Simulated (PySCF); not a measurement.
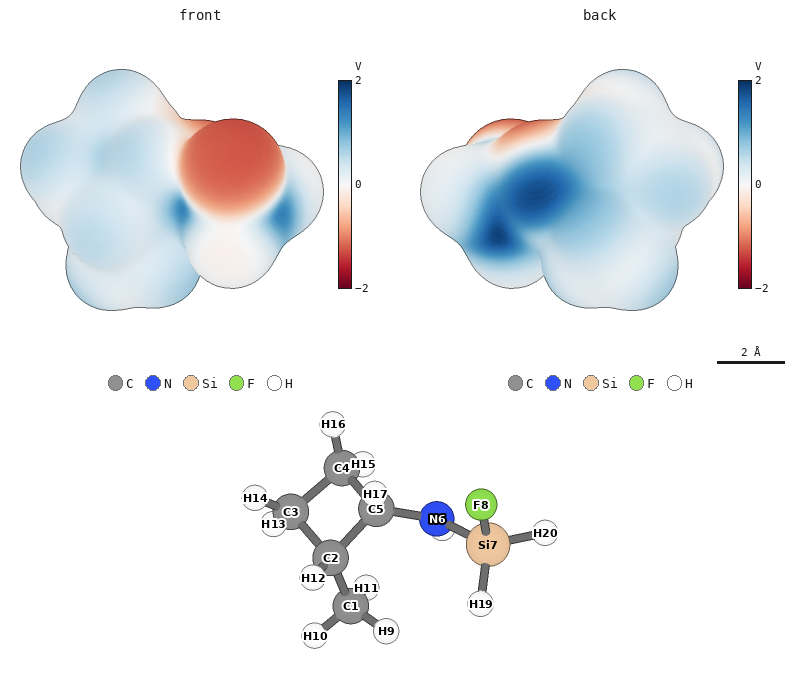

C5H12FNSi. The electrostatic potential painted on the density surface at 0.002 e/bohr³, seen from the front and from behind; red is negative and blue positive. The bare structure is drawn below in the same view.

Geometry: GFN2-xTB.

The calculation used PySCF, PBE0/pcSseg-1, SCF density, gas phase, non-relativistic.

Input file:

```
{"job": {"kind": "nmr", "xc": "PBE0", "basis": "pcSseg-1"}, "charge": 0, "multiplicity": 1}
C     -1.299545    -1.358131    -0.086401
C     -1.018789     0.074826     0.332153
C     -1.773274     1.127343    -0.501900
C     -0.473721     1.471119    -1.244521
C      0.318941     0.664962    -0.200788
N      1.329235    -0.220550    -0.702531
Si     2.618115    -0.851009     0.228633
F      3.260197     0.418634     0.978423
H     -0.580444    -2.036839     0.368632
H     -2.298880    -1.649259     0.231505
H     -1.244072    -1.465135    -1.167901
H     -1.144135     0.167109     1.412766
H     -2.583560     0.739252    -1.116086
H     -2.148862     1.954395     0.096295
H     -0.417432     1.020871    -2.234219
H     -0.224228     2.526246    -1.324127
H      0.788751     1.309733     0.542618
H      0.994129    -0.770902    -1.478115
H      2.290128    -1.743639     1.338241
H      3.602298    -1.368344    -0.704801
```

Command:

```sh
OMP_NUM_THREADS=1 python probes_run.py task.json out
```

Q: Describe the electrostatic potential map.

A: The most negative region (about −1.3 V) lies over F8, the most positive (about +1.8 V) over Si7 and H18.

The PBE0/pcSseg-1 NMR shielding run behind this (20 atoms in its input) took 85 s (wall time) on one thread of Arm Neoverse N1, with a peak memory of 0.92 GiB. The host was shared with other jobs.
